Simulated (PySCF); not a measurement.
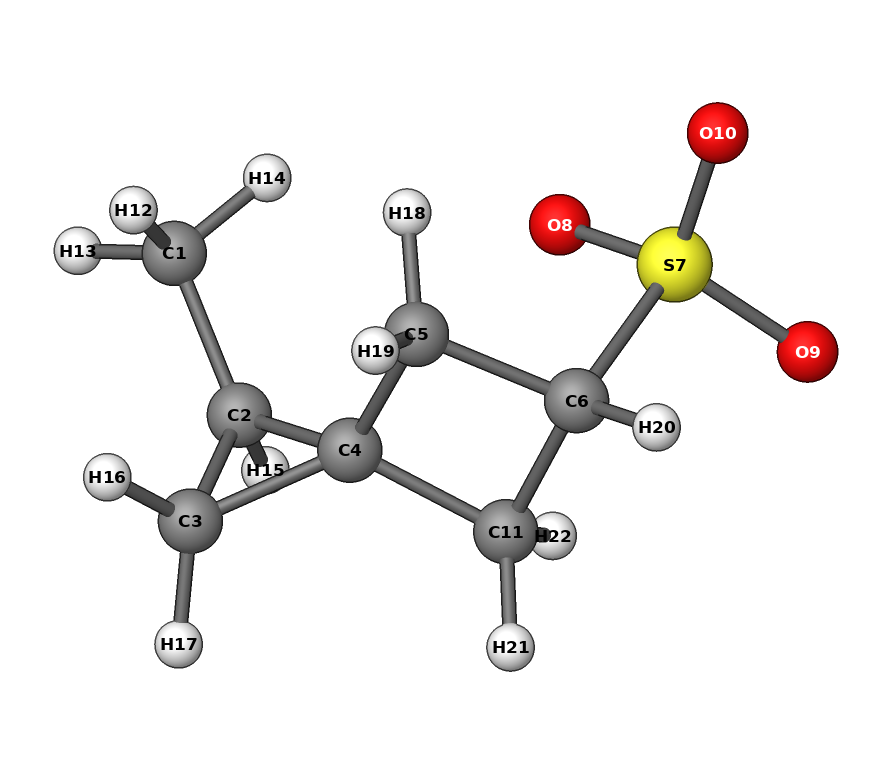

The questions are on IAO charges. State: charge −1, singlet. The computed structure is the end point of a GFN2-xTB optimisation. No frequency run is at hand to confirm it as a minimum. Properties computed with PBE0/pcSseg-1, gas phase (PySCF 2.14.0).

### Which atom carries the highest charge (most positive or least negative)?

S7 (2.19 e).

### And the lowest?

O8, O9, O10 (−0.98 e).

List the IAO charges.

| atom | value (e) |
| --- | --- |
| C1 | −0.42 |
| C2 | −0.11 |
| C3 | −0.32 |
| C4 | 0.02 |
| C5 | −0.27 |
| C6 | −0.33 |
| S7 | 2.19 |
| O8 | −0.98 |
| O9 | −0.98 |
| O10 | −0.98 |
| C11 | −0.27 |
| H12 | 0.12 |
| H13 | 0.12 |
| H14 | 0.17 |
| H15 | 0.13 |
| H16 | 0.12 |
| H17 | 0.13 |
| H18 | 0.15 |
| H19 | 0.11 |
| H20 | 0.14 |
| H21 | 0.11 |
| H22 | 0.15 |

Time and hardware: the PBE0/pcSseg-1 NMR shielding run behind this (22 atoms in its input) took 73 s (wall time) on one thread of Arm Neoverse V1, with a peak memory of 1.1 GiB. The host was shared, so the time is rough.
